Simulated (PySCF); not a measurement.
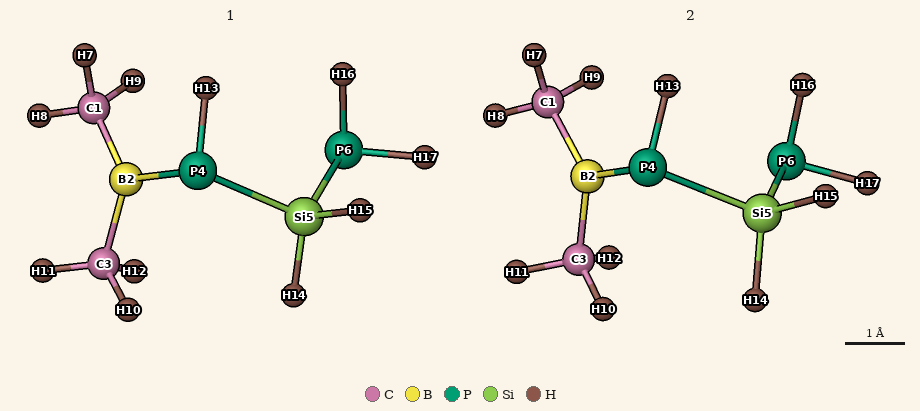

Two geometries of C2H11BP2Si, drawn at one scale. One is the start of a relaxation, the other its converged end. The picture is a ball-and-stick view, seen at a tilt.

The calculation used PySCF, PBE0-D3(BJ)/def2-SVP geometry optimisation, gas phase. 

Question: Which of the two is the end point?

Answer: Structure 2 is the relaxed one. The start comes from GFN2-xTB. Its atoms were then displaced at random by about 0.03 Å. The energy falls by 14.2 kcal/mol in 10 geometry steps. The largest move after the best rigid fit is that of H17, 0.63 Å. Largest moves by element: H 0.63 Å, P 0.36 Å, C 0.28 Å, Si 0.17 Å, B 0.06 Å. Among the contacts that change: P4–Si5 2.150 → 2.246 Å, Si5–H14 1.403 → 1.494 Å, C1–B2 1.481 → 1.569 Å, C3–H11 1.049 → 1.103 Å. Among the angles between lasting bonds that change: B2–C1–H9 114.7° → 105.5°, B2–P4–H13 93.1° → 101.7°, H7–C1–H9 98.5° → 106.2°.

Time and hardware: the PBE0-D3(BJ)/def2-SVP geometry optimisation behind this (17 atoms in its input) needed 2 min of wall time on one thread of Arm Neoverse V1, with a peak memory of 0.59 GiB. The host was shared with other jobs, which can slow a run.
